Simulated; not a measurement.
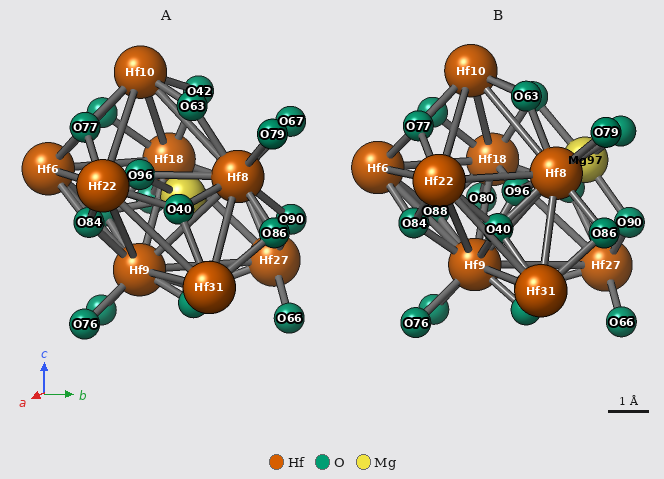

Two geometries of a defect cell of composition Hf32O64Mg, drawn at one scale. One is the start of a relaxation, the other its converged end. A ball-and-stick model of the atoms within 4.2 Å of the atom that moves most (axes of the cell of the calculation (origin shifted)), seen slightly off an axis.

All numbers below come from an electronic-structure code, DFT, PBEsol, PAW, plane waves. Set-up: plane-wave cutoff 420 eV; k-point mesh 1 × 1 × 1; mesh shifted by (0.25, 0.25, 0.25); no spin polarisation; atoms relaxed in a fixed cell; force threshold 0.03 eV/Å; at most 80 steps.

Which of the two is the end point?

Structure B is the relaxed one. After 37 geometry steps the energy has fallen by 18.983 eV per cell of the calculation. Largest force component: 11 eV/Å at the start, 0.017 eV/Å at the end. The largest move is that of the Mg atom, 2.08 Å roughly along [−2 3 2]. Largest moves by element: Mg 2.08 Å, O 1.82 Å, Hf 0.61 Å. The cell doesn't change. Near-neighbour distances that change, for instance: Hf–O 1.914 → 3.683 Å, Hf–Mg 2.151 → 3.910 Å, Mg–O 2.525 → 4.108 Å, O–O 1.841 → 3.375 Å. New bonds form, among them: Hf–O (2.83 → 2.15 Å), Hf–O (3.34 → 2.25 Å), Mg–O (2.70 → 1.91 Å), Mg–O (2.78 → 2.00 Å). Bonds break, among them: Hf–O (1.91 → 3.68 Å), Hf–O (2.22 → 3.04 Å), Mg–O (2.53 → 4.11 Å). Bond angles that change, for instance: Hf–O–Hf 130.8° → 100.5°, Hf–O–Mg 55.3° → 79.1°, Hf–O–Hf 123.7° → 130.4°. The run may lie on a higher electronic state than the lowest, so the end point isn't shown to be the ground-state structure. The run took 42 s on 1 × NVIDIA GB200 with 8 threads of Arm Neoverse-V2, peak memory 2 GiB.
